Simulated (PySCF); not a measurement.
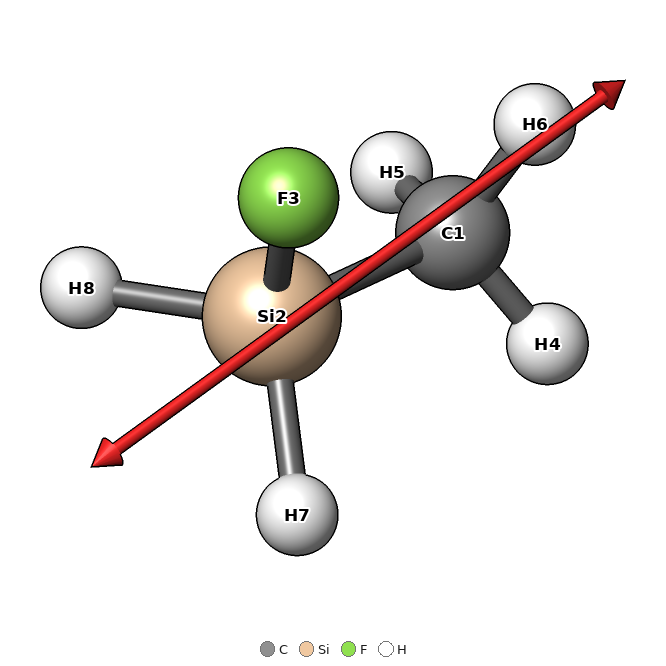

The double arrow shows the direction of the transition dipole to excited singlet state 6 (its length means nothing). The geometry was computed by an optimisation with PBE0-D3(BJ)/def2-SVP. No frequency run is at hand to confirm it as a minimum. Properties computed with TDDFT PBE0/6-31+G*, vertical, gas phase, core orbitals frozen in the response (PySCF 2.14.0).

> Give its energy, strength and character.

9.02 eV (137 nm), oscillator strength 0.22, mainly HOMO → LUMO+2 (weight 0.97); transition dipole 2.55 D.

Cost: the TDDFT PBE0/6-31+G* run behind this (8 atoms in its input) needed 5.7 s (wall time) on one thread of Arm Neoverse N1, with a peak memory of 0.37 GiB. The host was shared with other jobs.
